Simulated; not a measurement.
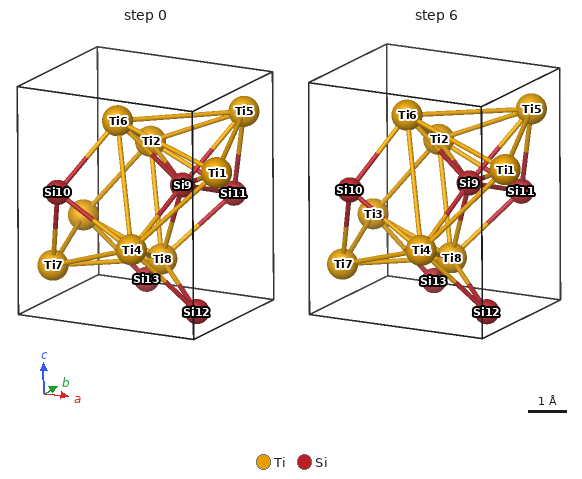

The structure of solid Ti8Si5 (a generated structure, set up in P1) (coarse preliminary run) before (left) and after (right) a relaxation, at one scale.

Style: ball-and-stick. Shown: the cell of the calculation, slightly off an axis.

Case: 3 of 8 Si atoms taken out at random, relaxed further on a centred mesh.

Computed with DFT PBE, scalar-relativistic, plane waves, PAW. (plane-wave cutoff 420 eV; k-point mesh 4 × 4 × 4; occupations gaussian; smearing width 0.1 eV; no spin polarisation; cell and atoms relaxed; force threshold 0.04 eV/Å; at most 25 steps)

**Summarise the run.**

Ti4 moves most relative to the cell: 0.068 Å along [1 −1 −2]. By element the largest moves are Ti 0.068 Å, Si 0.054 Å. The drawn cell changes as follows: a = b 6.089 → 6.045 Å (−0.7 %), c 6.228 → 6.342 Å (+1.8 %), α 90.8° → 91.3°, β 89.2° → 88.7°, γ 109.0° → 109.8°; the volume changes by −0.1 %. Some distances before and after: Ti4–Ti6 3.529 → 3.697 Å, Ti3–Ti5 3.341 → 3.443 Å, Ti1–Ti7 3.428 → 3.528 Å, Ti4–Ti7 3.271 → 3.186 Å. The space group stays Cm (No. 8). Over 5 accepted moves (6 points after the start) the energy falls by 1.5 meV per atom. Largest force component: 0.14 eV/Å at the start, 0.015 eV/Å at the end. Pressure: 0.13 GPa at the start and 0.02 GPa at the end. At 1 point the geometry stayed and the basis and grid were re-selected for the new cell (energy shift of less than 0.05 meV per atom at most each time). Cost: 3.4 min on 4 threads of Intel(R) Xeon(R) Processor @ 2.50GHz (Skylake/Cascade Lake), on a shared host, peak memory 0.97 GiB.
